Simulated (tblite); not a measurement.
# C₃H₆N₂: geometry relaxation (part 1 of 2)

System: C₃H₆N₂, SMILES C1=[NH+][CH-]NC1.
Method: GFN2-xTB geometry optimisation, gas phase (tblite 0.8.0).

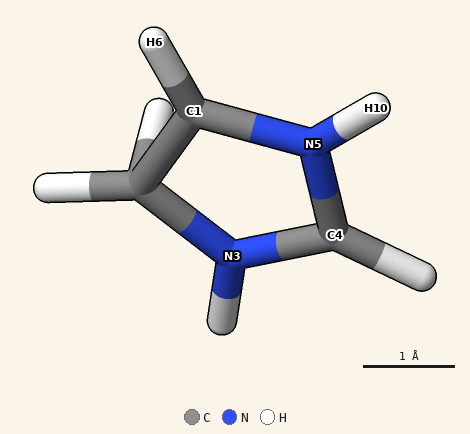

The structure as given in the input (stick view, seen at a tilt; atoms are numbered from 1 in the order of the input).

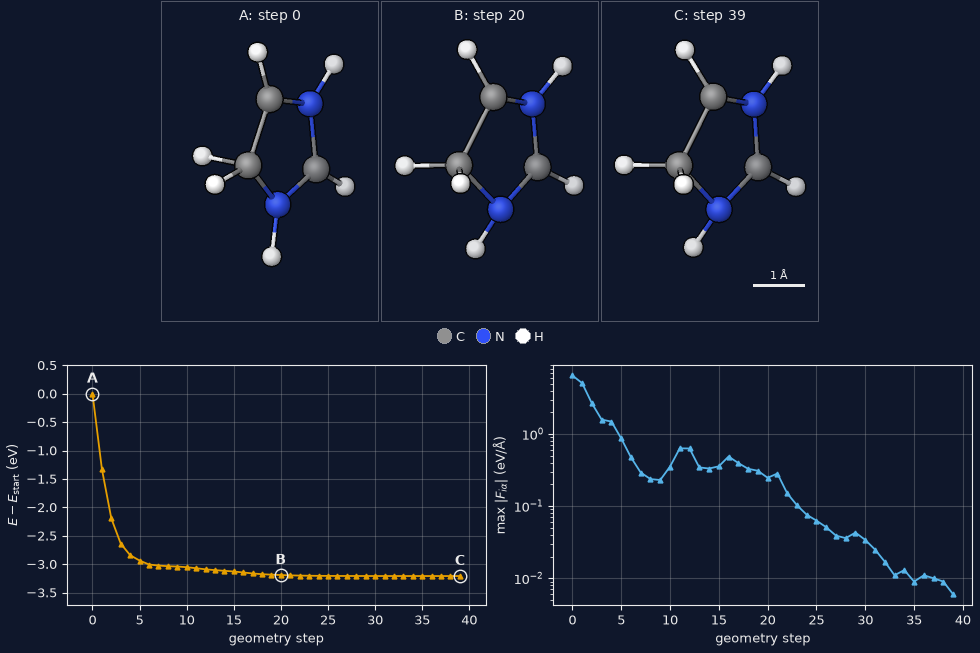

Frames of the relaxation (ball-and-stick view, seen at a tilt) above the curves, on which the letters mark them (steps are counted from 0).

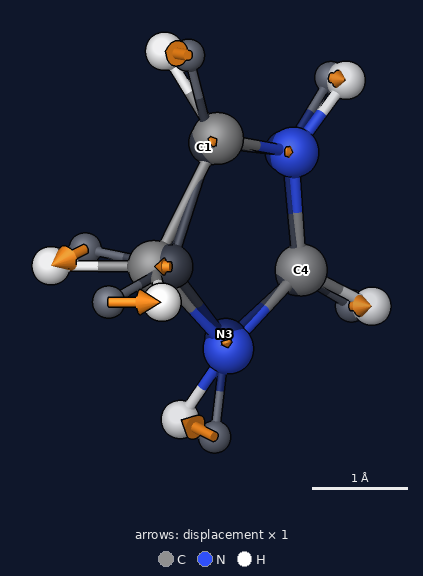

Start (faint) and end (solid) with the displacements as orange arrows, at true length (ball-and-stick view, seen at a tilt). The two geometries are laid on each other by the best rigid fit. The atom that moves furthest after the best rigid fit is H7 (0.59 Å). By element the largest moves are H 0.59 Å, C 0.19 Å, N 0.10 Å. Among the contacts that change: C1–C2 1.398 → 1.517 Å, C2–N3 1.364 → 1.470 Å, N3–C4 1.309 → 1.400 Å, C4–N5 1.352 → 1.318 Å. Among the angles that change: C1–C2–H11 88.5° → 113.3°, N3–C2–H11 92.0° → 112.7°, H7–C2–H11 88.2° → 106.9°. The energy falls by 3.209 eV in 39 geometry steps. The largest force component goes from 6.5 to 0.006 eV/Å. (Atoms are counted from 1 in the order of the input.)

The input that produced these results follows, with the program's output.

The input
```
{"job": {"kind": "relax", "xc": "GFN2-xTB", "basis": "xTB"}, "charge": 0, "multiplicity": 1}
C      0.092000    -1.169900     0.146900
C     -1.080400    -0.465800    -0.142400
N     -0.693300     0.840200    -0.222000
C      0.595400     0.996800    -0.050200
N      1.082700    -0.237300     0.211900
H      0.235500    -2.227300     0.303900
H     -2.093600    -0.811400    -0.255100
H     -1.334100     1.626700    -0.419500
H      1.172200     1.905700    -0.054300
H      2.056600    -0.437800     0.390900
H     -1.267200    -0.384400     0.955600
```

The first line tells a small driver script what to run in tblite; the rest is the geometry in Å.

Command:
```bash
OMP_NUM_THREADS=1 python <driver script> task.json out
```

Log
```
step      E/eV     max force
  0    -411.59738    8.629
  1    -412.92586    7.175
  2    -413.79381    2.926
  3    -414.23630    1.700
  4    -414.44030    1.564
  5    -414.53368    1.173
  6    -414.60349    0.522
  7    -414.62208    0.316
  8    -414.63322    0.335
  9    -414.63934    0.279
 10    -414.65072    0.452
 11    -414.66894    0.829
 12    -414.68819    0.873
 13    -414.70239    0.475
 14    -414.71480    0.335
 15    -414.72638    0.492
 16    -414.74362    0.704
 17    -414.76105    0.597
 18    -414.77403    0.331
 19    -414.78236    0.310
 20    -414.78895    0.261
 21    -414.79456    0.378
 22    -414.79873    0.197
 23    -414.80134    0.117
 24    -414.80316    0.093
 25    -414.80403    0.085
 26    -414.80498    0.068
 27    -414.80539    0.047
 28    -414.80572    0.051
 29    -414.80601    0.047
 30    -414.80623    0.043
 31    -414.80633    0.029
 32    -414.80638    0.019
 33    -414.80641    0.014
 34    -414.80645    0.015
 35    -414.80648    0.011
 36    -414.80649    0.013
 37    -414.80651    0.014
 38    -414.80652    0.010
 39    -414.80654    0.007
```

Trajectory as extended XYZ (Å, eV, eV/Å), 40 frames, from step=0 to step=39
```
11
Properties=species:S:1:pos:R:3:forces:R:3 step=0 energy=-411.59738
C     0.0920   -1.1699    0.1469    6.0290  -3.8520  -2.1970
C    -1.0804   -0.4658   -0.1424   -5.0380  -1.1360   5.5220
N    -0.6933    0.8402   -0.2220   -3.6980   6.4700  -4.3500
C     0.5954    0.9968   -0.0502    5.0760  -0.7660   1.1200
N     1.0827   -0.2373    0.2119    0.1020   0.7760  -0.0780
H     0.2355   -2.2273    0.3039    0.1100   0.4600  -0.1880
H    -2.0936   -0.8114   -0.2551    0.1190  -0.3790  -2.6140
H    -1.3341    1.6267   -0.4195    0.7360  -0.9740   0.0330
H     1.1722    1.9057   -0.0543   -0.2120  -0.3130  -0.1130
H     2.0566   -0.4378    0.3909   -0.2150  -0.0130  -0.0340
H    -1.2672   -0.3844    0.9556   -3.0080  -0.2730   2.9000
11
Properties=species:S:1:pos:R:3:forces:R:3 step=1 energy=-412.92586
C     0.1781   -1.2250    0.1155   -0.3280   2.3470  -2.4060
C    -1.1524   -0.4820   -0.0635    2.3320   1.6160   3.6070
N    -0.7461    0.9326   -0.2842    5.0550  -5.0580  -0.5840
C     0.6679    0.9859   -0.0341   -2.3500   0.0650  -0.1650
N     1.0841   -0.2262    0.2108    0.5740  -1.2590   0.1540
H     0.2370   -2.2208    0.3012    0.5690  -1.8370   0.4870
H    -2.0919   -0.8168   -0.2924   -1.5040  -0.9600  -2.4300
H    -1.3236    1.6128   -0.4191   -3.7030   4.5930  -0.8850
H     1.1692    1.9012   -0.0559    0.6730   0.5220  -0.0110
H     2.0535   -0.4380    0.3905    0.1230   0.0520  -0.0080
H    -1.3101   -0.3883    0.9970   -1.4400  -0.0790   2.2390
11
Properties=species:S:1:pos:R:3:forces:R:3 step=2 energy=-413.79381
C     0.2071   -1.2183    0.0753   -2.0810   0.3210  -1.7490
C    -1.1524   -0.4692    0.0089    1.4000   0.6660   1.0500
N    -0.7069    0.9084   -0.3147   -0.3010  -0.6880  -1.3110
C     0.6679    0.9825   -0.0300   -1.1670   0.0390   0.1300
N     1.0914   -0.2368    0.2122    1.0610   0.2690   0.0820
H     0.2443   -2.2398    0.3059    0.4940  -0.4630   0.3810
H    -2.1089   -0.8301   -0.3352    0.3960  -0.1920  -1.5040
H    -1.3631    1.6615   -0.4293    0.3900  -0.1300   0.2390
H     1.1760    1.9057   -0.0566    0.5050   0.1730   0.0030
H     2.0538   -0.4375    0.3902    0.5360  -0.0410   0.0250
H    -1.3434   -0.3907    1.0391   -1.2340   0.0470   2.6530
11
Properties=species:S:1:pos:R:3:forces:R:3 step=3 energy=-414.23630
C     0.1905   -1.2172    0.0225   -0.8740   0.1630  -0.8220
C    -1.1357   -0.4539    0.0673   -0.3670   0.1300  -0.2170
N    -0.7046    0.8986   -0.3596   -0.3990  -0.6750  -0.6290
C     0.6556    0.9804   -0.0238   -0.5070   0.4830   0.1850
N     1.1145   -0.2343    0.2141   -0.8910  -0.1070  -0.3460
H     0.2567   -2.2550    0.3146    0.2890   0.5690   0.2100
H    -2.1078   -0.8396   -0.3851    1.5820   0.3560  -0.3620
H    -1.3696    1.6759   -0.4286    0.7990  -0.6640   0.4060
H     1.1877    1.9100   -0.0571    0.1520  -0.2650  -0.0110
H     2.0636   -0.4380    0.3905    0.9850  -0.1250   0.0750
H    -1.3853   -0.3913    1.1110   -0.7690   0.1350   1.5100
11
Properties=species:S:1:pos:R:3:forces:R:3 step=4 energy=-414.44030
C     0.1726   -1.2118   -0.0229   -0.5350  -0.2340  -0.0590
C    -1.1371   -0.4428    0.1002   -0.7630  -0.2030  -0.3830
N    -0.7033    0.8755   -0.3959   -0.7080  -0.0150  -0.1820
C     0.6405    0.9890   -0.0167   -0.0530  -0.1580   0.2790
N     1.1061   -0.2379    0.2079    0.2070   0.1540  -0.2590
H     0.2688   -2.2530    0.3232    0.1030   1.0330   0.0180
H    -2.0783   -0.8387   -0.4204    1.4840   0.4570   0.1910
H    -1.3641    1.6781   -0.4222    0.9510  -0.9970   0.3900
H     1.1967    1.9071   -0.0576    0.0000  -0.2900  -0.0310
H     2.0878   -0.4407    0.3921   -0.3850   0.1180  -0.1920
H    -1.4241   -0.3892    1.1781   -0.3020   0.1330   0.2270
11
Properties=species:S:1:pos:R:3:forces:R:3 step=5 energy=-414.53368
C     0.1551   -1.2095   -0.0388    0.0790   0.0300   0.1620
C    -1.1453   -0.4405    0.1054   -0.3890  -0.2120  -0.0030
N    -0.7066    0.8589   -0.4080   -0.4590   0.2730  -0.0340
C     0.6299    0.9887   -0.0106    0.1900  -0.2690   0.2510
N     1.1087   -0.2383    0.2020   -0.3920   0.0630  -0.3630
H     0.2747   -2.2371    0.3266    0.0110   0.8460   0.0200
H    -2.0463   -0.8316   -0.4291    0.8680   0.2560   0.0920
H    -1.3514    1.6682   -0.4149    0.7360  -0.8550   0.3210
H     1.2002    1.9021   -0.0583   -0.1360  -0.3320  -0.0480
H     2.0875   -0.4392    0.3891   -0.3330   0.0750  -0.1850
H    -1.4407   -0.3863    1.2024   -0.1750   0.1240  -0.2130
11
Properties=species:S:1:pos:R:3:forces:R:3 step=6 energy=-414.60349
C     0.1412   -1.2010   -0.0479    0.2680   0.0120   0.2130
C    -1.1534   -0.4411    0.1105    0.2370   0.0570   0.3970
N    -0.7115    0.8441   -0.4156    0.1020   0.1150   0.0610
C     0.6211    0.9830   -0.0011    0.1440   0.0230   0.1120
N     1.0989   -0.2393    0.1887   -0.0070  -0.1010  -0.2010
H     0.2798   -2.2083    0.3304   -0.0170   0.4150   0.0860
H    -2.0053   -0.8217   -0.4350   -0.0920  -0.1290  -0.2600
H    -1.3294    1.6464   -0.4029    0.1380  -0.2200   0.2570
H     1.2001    1.8912   -0.0599   -0.1910  -0.3080  -0.0560
H     2.0811   -0.4366    0.3828   -0.4740   0.0500  -0.2130
H    -1.4569   -0.3811    1.2156   -0.1080   0.0860  -0.3950
11
Properties=species:S:1:pos:R:3:forces:R:3 step=7 energy=-414.62208
C     0.1413   -1.1991   -0.0467    0.1470   0.1590   0.1590
C    -1.1519   -0.4402    0.1173    0.1640   0.0300   0.1450
N    -0.7109    0.8415   -0.4163    0.2920  -0.0690   0.0980
C     0.6208    0.9827    0.0029    0.0300  -0.1530   0.0840
N     1.0972   -0.2413    0.1825   -0.0860   0.0750  -0.1810
H     0.2809   -2.1946    0.3328    0.0240   0.0790   0.1790
H    -1.9964   -0.8212   -0.4405   -0.1250  -0.1380  -0.2160
H    -1.3220    1.6378   -0.3958   -0.0990   0.0710   0.2460
H     1.1972    1.8836   -0.0612   -0.0590  -0.1060  -0.0710
H     2.0721   -0.4352    0.3778   -0.1860  -0.0240  -0.1610
H    -1.4625   -0.3785    1.2128   -0.1010   0.0740  -0.2800
11
Properties=species:S:1:pos:R:3:forces:R:3 step=8 energy=-414.63322
C     0.1433   -1.1954   -0.0422   -0.0140   0.1060   0.0720
C    -1.1493   -0.4398    0.1218    0.0000  -0.0110  -0.1480
N    -0.7066    0.8398   -0.4147    0.1570  -0.1010   0.0710
C     0.6216    0.9786    0.0072   -0.0550   0.1590   0.0280
N     1.0945   -0.2397    0.1750    0.0930  -0.1160  -0.0620
H     0.2820   -2.1843    0.3380    0.0670  -0.1180   0.2370
H    -1.9919   -0.8230   -0.4469   -0.0330  -0.0900  -0.1320
H    -1.3181    1.6325   -0.3858   -0.1630   0.1750   0.2350
H     1.1944    1.8771   -0.0634    0.0260   0.0030  -0.0790
H     2.0633   -0.4350    0.3716    0.0460  -0.0670  -0.1180
H    -1.4676   -0.3753    1.2053   -0.1240   0.0610  -0.1050
11
Properties=species:S:1:pos:R:3:forces:R:3 step=9 energy=-414.63934
C     0.1443   -1.1927   -0.0381   -0.0730  -0.0720   0.0460
C    -1.1483   -0.4402    0.1209   -0.0640  -0.0060  -0.2130
N    -0.7034    0.8391   -0.4126   -0.0350   0.0080   0.0130
C     0.6218    0.9799    0.0097   -0.0130  -0.0340   0.0620
N     1.0952   -0.2410    0.1704    0.0160   0.0970  -0.0430
H     0.2835   -2.1809    0.3445    0.0660  -0.1180   0.2220
H    -1.9903   -0.8254   -0.4519    0.0200  -0.0610  -0.1060
H    -1.3180    1.6316   -0.3767   -0.1160   0.1240   0.2210
H     1.1933    1.8738   -0.0659    0.1100   0.1280  -0.0940
H     2.0595   -0.4360    0.3664    0.2300  -0.1060  -0.0800
H    -1.4720   -0.3727    1.1992   -0.1400   0.0390  -0.0270
11
Properties=species:S:1:pos:R:3:forces:R:3 step=10 energy=-414.65072
C     0.1450   -1.1904   -0.0304   -0.0700  -0.2390   0.0080
C    -1.1475   -0.4405    0.1167   -0.1790  -0.0440  -0.2430
N    -0.6992    0.8384   -0.4094   -0.3530   0.2760  -0.0630
C     0.6223    0.9801    0.0162    0.0210   0.0130   0.0390
N     1.0962   -0.2404    0.1609    0.0670   0.0380   0.0610
H     0.2877   -2.1761    0.3606    0.0540  -0.0860   0.1890
H    -1.9868   -0.8310   -0.4641    0.1070   0.0000  -0.0600
H    -1.3198    1.6320   -0.3557    0.0220  -0.0320   0.1890
H     1.1937    1.8706   -0.0725    0.1550   0.1930  -0.1110
H     2.0576   -0.4400    0.3554    0.3290  -0.1120  -0.0560
H    -1.4834   -0.3672    1.1881   -0.1510  -0.0060   0.0450
11
Properties=species:S:1:pos:R:3:forces:R:3 step=11 energy=-414.66894
C     0.1459   -1.1892   -0.0171   -0.0390  -0.4260  -0.0090
C    -1.1488   -0.4415    0.1065   -0.2400  -0.0550  -0.1780
N    -0.6963    0.8410   -0.4048   -0.6320   0.5250  -0.1110
C     0.6224    0.9826    0.0276    0.1430  -0.0770  -0.0070
N     1.0999   -0.2417    0.1462    0.0130   0.1400   0.1810
H     0.2960   -2.1700    0.3928    0.0070   0.0100   0.1110
H    -1.9797   -0.8412   -0.4875    0.1880   0.0760  -0.0210
H    -1.3241    1.6341   -0.3156    0.1750  -0.1970   0.1290
H     1.1972    1.8686   -0.0863    0.1560   0.1930  -0.1330
H     2.0598   -0.4491    0.3347    0.3710  -0.0920  -0.0350
H    -1.5067   -0.3580    1.1692   -0.1420  -0.0970   0.0720
11
Properties=species:S:1:pos:R:3:forces:R:3 step=12 energy=-414.68819
C     0.1471   -1.1921   -0.0008    0.0230  -0.3610  -0.0240
C    -1.1523   -0.4427    0.0926   -0.1990  -0.0530  -0.0400
N    -0.6979    0.8487   -0.3992   -0.6290   0.6020  -0.0670
C     0.6238    0.9852    0.0408    0.1690  -0.0650  -0.1480
N     1.1044   -0.2426    0.1313   -0.0220   0.0710   0.3130
H     0.3064   -2.1632    0.4350   -0.0510   0.0830   0.0370
H    -1.9691   -0.8532   -0.5177    0.2270   0.1420  -0.0050
H    -1.3297    1.6372   -0.2640    0.2680  -0.2820   0.0630
H     1.2037    1.8683   -0.1059    0.0850   0.0860  -0.1340
H     2.0674   -0.4615    0.3080    0.2340  -0.0140  -0.0400
H    -1.5380   -0.3485    1.1457   -0.1070  -0.2090   0.0460
11
Properties=species:S:1:pos:R:3:forces:R:3 step=13 energy=-414.70239
C     0.1482   -1.1963    0.0098    0.0310  -0.1920  -0.0250
C    -1.1562   -0.4436    0.0831   -0.0660   0.0020   0.0770
N    -0.7035    0.8585   -0.3946   -0.3280   0.3440  -0.0010
C     0.6252    0.9869    0.0462    0.1410  -0.0520  -0.2620
N     1.1068   -0.2440    0.1266   -0.0370   0.0560   0.3430
H     0.3127   -2.1587    0.4648   -0.0920   0.1040   0.0040
H    -1.9592   -0.8593   -0.5387    0.1830   0.1470  -0.0390
H    -1.3324    1.6387   -0.2285    0.1890  -0.1640   0.0610
H     1.2094    1.8691   -0.1215    0.0070  -0.0370  -0.1120
H     2.0755   -0.4698    0.2888    0.0420   0.0630  -0.0500
H    -1.5607   -0.3459    1.1296   -0.0710  -0.2710   0.0050
11
Properties=species:S:1:pos:R:3:forces:R:3 step=14 energy=-414.71480
C     0.1487   -1.2010    0.0158    0.0270   0.0610  -0.0080
C    -1.1597   -0.4434    0.0785    0.0790   0.0340   0.1100
N    -0.7104    0.8681   -0.3911    0.0900  -0.0400   0.0720
C     0.6274    0.9872    0.0442    0.0370  -0.0220  -0.3320
N     1.1073   -0.2447    0.1303   -0.0370   0.0030   0.2840
H     0.3157   -2.1539    0.4872   -0.1160   0.0630   0.0150
H    -1.9476   -0.8607   -0.5557    0.0910   0.1200  -0.0780
H    -1.3326    1.6392   -0.2012    0.0260   0.0530   0.1020
H     1.2140    1.8688   -0.1352   -0.0370  -0.1120  -0.0860
H     2.0825   -0.4744    0.2737   -0.1280   0.1240  -0.0490
H    -1.5796   -0.3497    1.1192   -0.0320  -0.2840  -0.0310
11
Properties=species:S:1:pos:R:3:forces:R:3 step=15 energy=-414.72638
C     0.1492   -1.2044    0.0209    0.0090   0.2340   0.0310
C    -1.1620   -0.4428    0.0762    0.1720   0.0300   0.0820
N    -0.7158    0.8762   -0.3871    0.3560  -0.3090   0.1410
C     0.6299    0.9865    0.0366   -0.0400   0.0030  -0.3410
N     1.1068   -0.2447    0.1383   -0.0280  -0.0210   0.1710
H     0.3167   -2.1473    0.5095   -0.1320   0.0140   0.0340
H    -1.9333   -0.8596   -0.5741    0.0010   0.0890  -0.1010
H    -1.3316    1.6401   -0.1720   -0.0800   0.2040   0.1290
H     1.2180    1.8665   -0.1502   -0.0490  -0.1340  -0.0640
H     2.0870   -0.4766    0.2581   -0.2170   0.1570  -0.0250
H    -1.5993   -0.3585    1.1097    0.0080  -0.2670  -0.0570
11
Properties=species:S:1:pos:R:3:forces:R:3 step=16 energy=-414.74362
C     0.1502   -1.2074    0.0324   -0.0130   0.3550   0.0810
C    -1.1635   -0.4422    0.0710    0.2080  -0.0030   0.0510
N    -0.7214    0.8871   -0.3775    0.4870  -0.4600   0.2180
C     0.6345    0.9849    0.0194   -0.1200   0.0270  -0.2890
N     1.1056   -0.2438    0.1525    0.0190  -0.0370  -0.0270
H     0.3160   -2.1346    0.5489   -0.1500  -0.0390   0.0580
H    -1.9090   -0.8565   -0.6070   -0.0960   0.0520  -0.1230
H    -1.3292    1.6426   -0.1182   -0.0960   0.2580   0.1200
H     1.2241    1.8604   -0.1770   -0.0310  -0.1060  -0.0430
H     2.0909   -0.4779    0.2308   -0.2700   0.1790   0.0350
H    -1.6324   -0.3770    1.0905    0.0620  -0.2270  -0.0800
11
Properties=species:S:1:pos:R:3:forces:R:3 step=17 energy=-414.76105
C     0.1512   -1.2073    0.0497   -0.0270   0.2990   0.1110
C    -1.1629   -0.4429    0.0635    0.1340  -0.0370   0.0390
N    -0.7248    0.8970   -0.3615    0.3690  -0.3950   0.2540
C     0.6395    0.9825   -0.0050   -0.1310   0.0360  -0.1670
N     1.1044   -0.2417    0.1675    0.0640  -0.0040  -0.2320
H     0.3118   -2.1190    0.5951   -0.1560  -0.0610   0.0690
H    -1.8822   -0.8515   -0.6456   -0.1390   0.0250  -0.1350
H    -1.3243    1.6455   -0.0534   -0.0070   0.1810   0.0570
H     1.2305    1.8517   -0.2090    0.0090  -0.0300  -0.0340
H     2.0907   -0.4764    0.2001   -0.2080   0.1600   0.1110
H    -1.6682   -0.4023    1.0644    0.0920  -0.1750  -0.0730
```

Run time: the GFN2-xTB geometry optimisation behind this (11 atoms in its input) took 0.69 s (wall time) on one thread of Intel Xeon Platinum 8175M. The host was shared, so the time is rough.
